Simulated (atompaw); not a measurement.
# A PAW (atompaw) potential for lithium, from input to tests

Do these settings give a usable potential? It is generated, then checked for scattering, ghosts and hardness.

Program: atompaw 4.2.0.5. Reference atom: LDA (PW92), scalar-relativistic, spherical and spin-unpolarised. All values are calculated.

## 1. Settings

The settings as typed:

| Property | Result |
| --- | --- |
| element | lithium (Li, Z = 3) |
| type | PAW |
| frozen core | none |
| valence charge | 3 |
| reference configuration | 1s2 2s1 2p0 |
| partial waves | 1s (bound): rc 0.75 bohr; 2s (bound): rc 1.05 bohr; 2p (bound, empty): rc 3.00 bohr; 2p channel at 3.55 Ry: rc 3.00 bohr; 3d channel at 0.15 Ry: rc 3.00 bohr; 3d channel at 2.35 Ry: rc 3.00 bohr |
| local potential | ultrasoft scheme with l = 3 at 0 Ry, radius 2.85 bohr |
| core correction | not asked for |
| augmentation charge | besselshape compensation charge, radius 2.90 bohr; PAW radius 3.00 bohr; waves and projectors: custom polynom2 7 10 vanderbiltortho |

An earlier all-electron run gives the scale for the radii.

All-electron outer shells of the reference configuration (LDA (PW92), scalar-relativistic, ld1.x):

| shell | level (eV) | outermost node (bohr) | outermost maximum (bohr) |
| --- | --- | --- | --- |
| 1s | -51.11 | – | 0.36 |
| 2s | -2.87 | 0.84 | 3.12 |
| 2p | -1.13 | – | 3.91 |

## 2. The generation run

File Li.input:

```
Li 3
LDA-PW scalarrelativistic loggrid 1500 logderivrange -6 5 276
2 2 0 0 0 0
2 0 1
2 1 0
0 0 0
v
v
v
2
3.00 2.90 2.85 2.05
n
y
3.55
n
y
0.15
y
2.35
n
custom polynom2 7 10 vanderbiltortho besselshape
3 0 ultrasoft
0.75
1.05
3.00
3.00
3.00
3.00
PWSCFOUT
UPFDX 0.0125d0 UPFXMIN -7.d0 UPFZMESH 3.d0
END
```

Launch:

```bash
$ atompaw < Li.input > Li.log
```

Output in the file Li (summary file):

```text
 Completed calculations for Li (AE)

 Exchange-correlation type: LDA, Perdew-Wang correlation

 Radial integration grid is logarithmic 
 r0 =   2.3230853E-03 h =   6.9692560E-03   n =      1500 rmax =   8.0000000E+01

 Scalar relativistic calculation

 AEatom converged in  21 iterations
   nz     =   3.00
   delta  =       3.391774456246E-19

 All Electron Orbital energies:         
  n  l      occupancy      energy
  1  0      2.0000000E+00 -3.7567556E+00
  2  0      1.0000000E+00 -2.1121573E-01
  2  1      0.0000000E+00 -8.2788147E-02

 Total energy
   Total                    :      -14.67080071165387

 ---
 Completed calculations for Li (SC)

 Exchange-correlation type: LDA, Perdew-Wang correlation

 Radial integration grid is logarithmic 
 r0 =   2.3230853E-03 h =   6.9692560E-03   n =      1500 rmax =   8.0000000E+01

 Scalar relativistic calculation

 SCatom converged in   1 iterations
   nz     =   3.00
   delta  =       1.055850479685E-18

 Valence Electron Orbital energies:         
  n  l      occupancy      energy
   1  0      2.0000000E+00 -3.7567556E+00
   2  0      1.0000000E+00 -2.1121573E-01
   2  1      0.0000000E+00 -8.2788147E-02

 Total energy
   Total                    :      -14.67080071162255
   Valence                  :      -14.67080071162251

 PAW parameters: 
       lmax =            2
         rc =    3.0004496019213001     
        irc =         1029
   rc_shape =    2.9178972386892248     
    rc_vloc =    2.8574757893695564     
    rc_core =    2.0586871461776757     
   Vloc: Non norm-conserving form with l= 3;e=   0.0000E+00
   Projector type: improved polynomial pseudization + Vanderbilt ortho.
   Bessel compensation charge shape zeroed at   2.9179E+00

 Number of basis functions     6
 No.   n  nodes  l      Energy         Cp coeff         Occ
  1    1    0    0   -0.3756756E+01 -0.4980717E+00  0.2000000E+01
  2    2    1    0   -0.2112157E+00 -0.6860530E+02  0.1000000E+01
  3    2    0    1   -0.8278815E-01 -0.2133386E+03  0.0000000E+00
  4  999    1    1    0.3550000E+01  0.8149577E+00  0.0000000E+00
  5  999    0    2    0.1500000E+00 -0.1870976E+02  0.0000000E+00
  6  999    1    2    0.2350000E+01 -0.7774087E-01  0.0000000E+00

 Eigenvalues of overlap operator (in the basis of projectors):
    1        1.37358449E-01
    2        3.31765981E-01
    3        7.04557239E-01
    4        1.24449867E+02
    5        5.48687291E+05
    6        1.79576316E+06

 Orbital leakage outside PAW augmentation regions
   orb  is_core?  %out_of_sphere
   1 0    F           0.01
   2 0    F          67.46
   2 1    F          79.41

 Summary of PAW energies
   Total valence energy     :    -14.67080088304258
   Smooth energy            :      5.44211042339858
   One center               :    -20.11291130644116
   Smooth kinetic           :      6.44696479449490
   Vloc energy              :      0.10577026487115
   Smooth exch-corr         :     -1.45496175450595
   One-center xc            :     -1.84899601030494
```

It took 0.5 s on 1 thread of Intel Xeon 6975P-C, shared host.

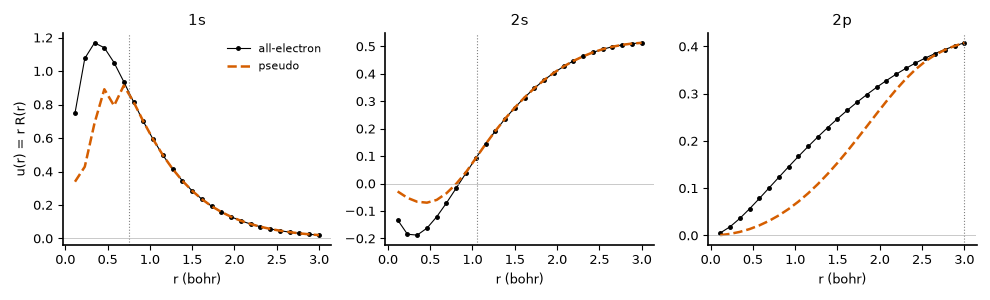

Bound waves of the atom and their pseudo partners (1s, 2s, 2p), with the matching radii dotted. The curves join 26 sampled radii.

## 3. Logarithmic derivatives

Taken from the files of the generation run. The phase is arctan(r·u′/u) with u = r·R, unwrapped, with energies in Ry. A pole is an energy at which the radial function vanishes at the test radius. The pseudo phase is shifted by a multiple of π to meet the all-electron one at the reference energy. Levels narrower than the energy grid can be missing from the poles. The last column is the largest difference on the grid between −1 and +1 Ry.

| channel | radius (bohr) | reference (Ry) | poles AE | poles PS | window around the reference with phases within 0.05 rad (Ry) | largest difference near zero (rad) |
| --- | --- | --- | --- | --- | --- | --- |
| s | 3.00 | -0.21 | -3.74, 1.00 | -3.74, 1.00 | below 2.7 | 0.000 |
| p | 3.00 | -0.08 | 0.92, 4.65 | 1.13, 4.97 | below 0.4 | 0.064 |
| d | 3.00 | 0.15 | 2.71 | 2.71 | below 4.3 | 0.002 |

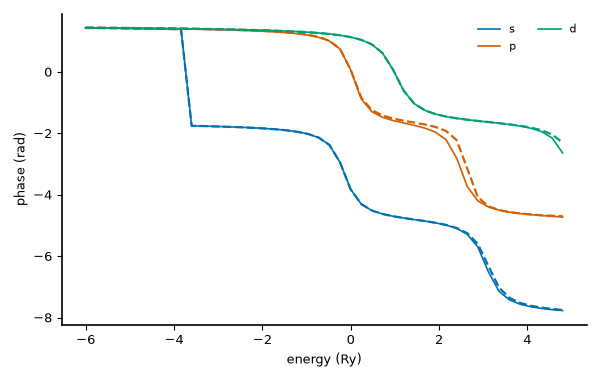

All-electron (solid) and pseudo (dashed) phases against energy.

## 4. Cutoff and ghost test in a Bessel basis

A separate test, outside the generator: the pseudo-atom's Hamiltonian at the reference potential is diagonalised in spherical Bessel functions j_l(qr) that vanish at 20 bohr, with q² up to the cutoff.

Even at 400 Ry an occupied level stays 316 mRy from its reference, so no cutoffs are read. The ghost test is not conclusive.

## 5. Results

| quantity | value |
| --- | --- |
| cutoffs | not determined |
| bound ghosts | not determined |
| largest phase difference near zero energy, channels read | 0.064 rad |
| lowest eigenvalue of the overlap (Bessel basis) | 0.353 (s) |
| share of valence orbitals outside the PAW sphere | 1s 0 %, 2s 67 %, 2p 79 % |
| UPF file | written |

What this shows: Even at 400 Ry an occupied level stays 316 mRy from its reference, so no cutoffs are read. Ghosts could not be judged. Near zero energy the largest phase difference among the channels read is 0.06 rad, in the p channel. All of this concerns the isolated atom, not yet a solid.
